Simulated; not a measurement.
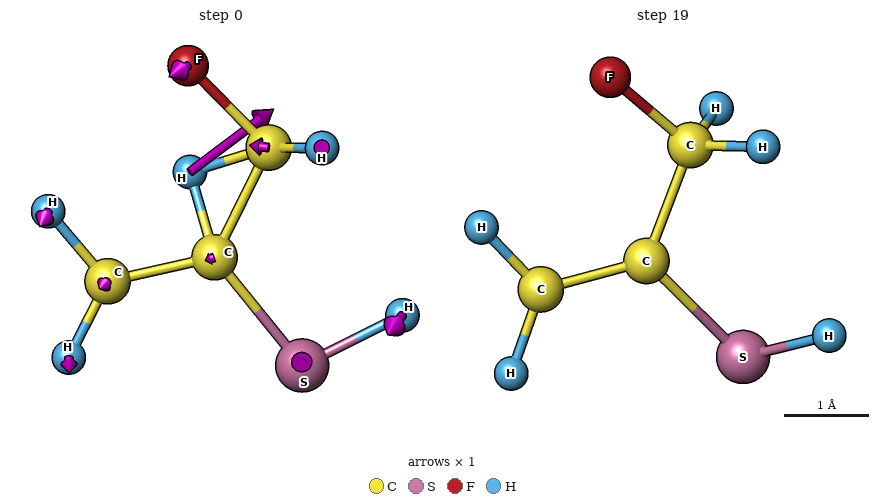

The structure of C3H5FS before (left) and after (right) a relaxation, at one scale. The purple arrows give the displacements, at their true length.

A ball-and-stick model, seen at a tilt.

The run was meant to prepare an end point of a later path (hydrogen shift) calculation, from a guessed geometry; whether the relaxed structure still is that end point isn't judged here.

These are results of RKS B3LYP-D4/6-31G* in the program, not measurements.

Input
```yaml
crystal:
  periodic: [false, false, false]
  atoms:
    - { symbol: C, position_ang: [-0.3853, 0.1243, 1.478] }
    - { symbol: C, position_ang: [0.1305, -0.2102, 0.3092] }
    - { symbol: S, position_ang: [1.3171, -1.4575, 0.3271] }
    - { symbol: C, position_ang: [-0.1572, 0.4142, -1.0216] }
    - { symbol: F, position_ang: [-1.1886, 1.3573, -0.9089] }
    - { symbol: H, position_ang: [-0.1638, -0.2614, 2.4171] }
    - { symbol: H, position_ang: [-1.1674, 0.9471, 1.4914] }
    - { symbol: H, position_ang: [1.6734, -1.5011, -0.9754] }
    - { symbol: H, position_ang: [-0.79125, 0.15468, -0.14394] }
    - { symbol: H, position_ang: [0.6436, 0.877, -1.4566] }
basis:
  gaussian: { orbitals: "6-31G*" }
hamiltonian:
  xc: b3lyp
  dispersion: d4
relax:
  f_tol: 0.02
  max_steps: 50
```

Run as
```bash
dft run input.yaml --threads 2 --pin off --max-ram 3072MiB --backend cpu --events-out ev --progress --plain --runs-dir out
```

### Summarise the run.

After 17 accepted moves (19 points after the start) the energy has fallen by 684.5 kJ/mol. Largest force component: 4.9 eV/Å at the start, 0.016 eV/Å at the end. The line search rejected the trial steps at points 10, 16 of the run, counted from 0. The largest move after the best rigid fit is that of H9, 1.37 Å. Largest moves by element: H 1.37 Å, F 0.38 Å, S 0.35 Å, C 0.26 Å. Some distances before and after: C2–H9 1.090 → 2.149 Å, C4–H10 1.022 → 1.100 Å, C2–S3 1.722 → 1.790 Å, C1–H7 1.135 → 1.085 Å. Bonds break, among them: C2–H9 (1.09 → 2.15 Å). Among the angles between lasting bonds that change: C2–C4–H9 46.5° → 110.3°, H9–C4–H10 152.5° → 107.9°, F5–C4–H9 71.0° → 108.7°. Among other motions, groups turn about C2–S3 by about 45°. The run took 61 s on 2 threads of Intel(R) Xeon(R) Platinum 8259CL CPU @ 2.50GHz (Skylake/Cascade Lake), on a shared host, peak memory 0.2 GiB.
